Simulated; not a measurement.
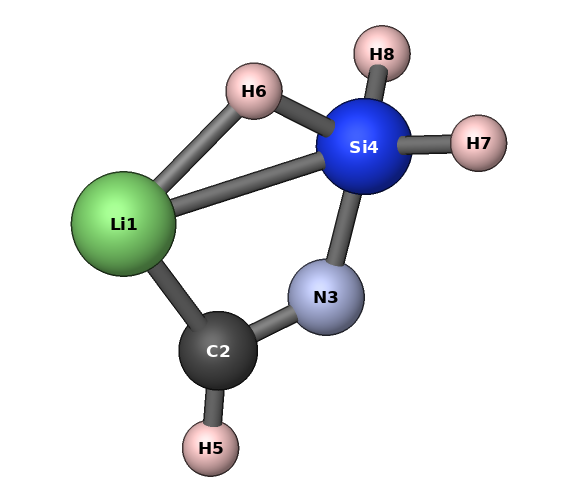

The questions are on Mulliken charges. Computed geometry: PBE0-D4/def2-TZVP optimisation. No frequency run is at hand to confirm it as a minimum. Level of theory: RKS PBE0-D4/def2-TZVP.

Give the Mulliken charges atom by atom.

```
atom  value (e)
 Li1       0.69
  C2      −0.56
  N3      −0.26
 Si4       0.31
  H5       0.08
  H6      −0.20
  H7      −0.03
  H8      −0.03
```

Mulliken values depend strongly on the basis set and can even reverse the polarity of a bond.

Cost: the PBE0-D4/def2-TZVP relaxation behind this (8 atoms in its input) took 34 s (wall time) on 2 threads of Arm Neoverse V1. The host was shared with other jobs. The program was a development build.
